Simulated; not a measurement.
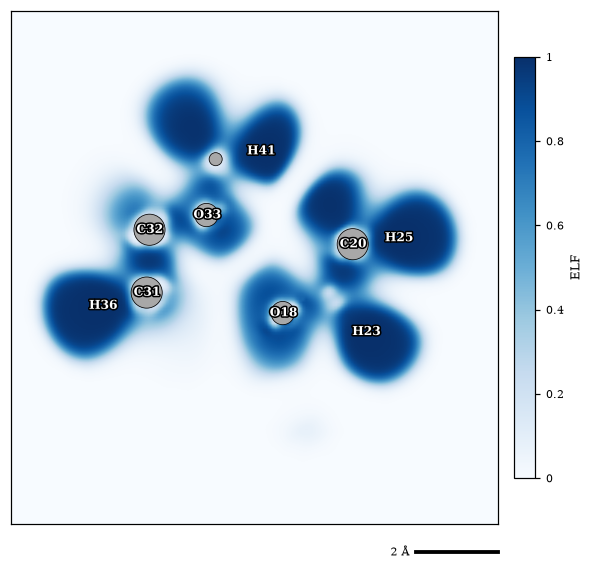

Figure 1: C₁₀H₂₄O₆Ti. Electron localisation function on the plane of atoms C32, C31 and H36. Grey discs cover the atomic cores.

Geometry: PBE-D4/def2-SVP; not at a stationary point (largest force 0.6 eV/Å).

Computed with RKS PBE0-D4/def2-TZVP.

```yaml
atoms:
  - { symbol: Ti, position_ang: [-0.3841, -0.7883, 0.2515] }
  - { symbol: O, position_ang: [-0.4925, -1.2155, 2.0017] }
  - { symbol: C, position_ang: [-1.5025, -1.1516, 2.9794] }
  - { symbol: C, position_ang: [-1.4251, 0.1547, 3.7637] }
  - { symbol: H, position_ang: [-2.5044, -1.2507, 2.4956] }
  - { symbol: H, position_ang: [-1.3850, -2.0214, 3.6680] }
  - { symbol: H, position_ang: [-2.2209, 0.2034, 4.5354] }
  - { symbol: H, position_ang: [-0.4416, 0.2498, 4.2680] }
  - { symbol: H, position_ang: [-1.5400, 1.0186, 3.0776] }
  - { symbol: O, position_ang: [1.3731, -0.1609, 0.1289] }
  - { symbol: C, position_ang: [2.5023, -0.9126, 0.5077] }
  - { symbol: C, position_ang: [3.7893, -0.1449, 0.2203] }
  - { symbol: H, position_ang: [2.4486, -1.1641, 1.5964] }
  - { symbol: H, position_ang: [2.5157, -1.8926, -0.0326] }
  - { symbol: H, position_ang: [4.6784, -0.7379, 0.5190] }
  - { symbol: H, position_ang: [3.8781, 0.0893, -0.8610] }
  - { symbol: H, position_ang: [3.8111, 0.8139, 0.7786] }
  - { symbol: O, position_ang: [-2.1331, -0.2957, -0.1580] }
  - { symbol: C, position_ang: [-2.7936, 0.9271, -0.1073] }
  - { symbol: C, position_ang: [-1.7813, 2.0562, -0.2967] }
  - { symbol: O, position_ang: [-0.6396, 1.6623, 0.4578] }
  - { symbol: C, position_ang: [0.4173, 2.6065, 0.4840] }
  - { symbol: H, position_ang: [-3.3070, 1.0534, 0.8785] }
  - { symbol: H, position_ang: [-3.5819, 1.0040, -0.8942] }
  - { symbol: H, position_ang: [-2.1788, 3.0338, 0.0637] }
  - { symbol: H, position_ang: [-1.4974, 2.1681, -1.3710] }
  - { symbol: H, position_ang: [0.6925, 2.9347, -0.5443] }
  - { symbol: H, position_ang: [0.1308, 3.5001, 1.0830] }
  - { symbol: H, position_ang: [1.2860, 2.0925, 0.9319] }
  - { symbol: O, position_ang: [-0.2812, -2.4291, -0.5744] }
  - { symbol: C, position_ang: [-0.5810, -2.6537, -1.9247] }
  - { symbol: C, position_ang: [0.2141, -1.6973, -2.8019] }
  - { symbol: O, position_ang: [-0.1306, -0.3759, -2.3987] }
  - { symbol: C, position_ang: [0.7695, 0.6033, -2.8755] }
  - { symbol: H, position_ang: [-1.6719, -2.5025, -2.1157] }
  - { symbol: H, position_ang: [-0.3310, -3.7027, -2.2099] }
  - { symbol: H, position_ang: [-0.0136, -1.8507, -3.8854] }
  - { symbol: H, position_ang: [1.3069, -1.8711, -2.6486] }
  - { symbol: H, position_ang: [1.7826, 0.4751, -2.4311] }
  - { symbol: H, position_ang: [0.8438, 0.5787, -3.9877] }
  - { symbol: H, position_ang: [0.3782, 1.5937, -2.5719] }
```

Q: Interpret the plot.

A:
- The plane passes through O, C and H nuclei.
- C–C (1.52 Å): the ELF peaks at about 0.95 between the atoms: a shared electron pair.
- C–H (1.12 Å): the ELF climbs to about 1 towards the hydrogen, as it does in any bond to H (an ordinary covalent bond to hydrogen).

Time and hardware: the PBE0-D4/def2-TZVP single point behind this (41 atoms in its input) took 11 s on one NVIDIA H100 GPU, with 2 threads of AMD EPYC 7R13. Launch command: `dft run in.yaml --threads 2 --pin off --events-out ev --progress --plain --max-ram 22528MiB --backend cuda --devices 0, --max-vram 18GiB`. The host and GPU were shared with other jobs. The program was a development build.
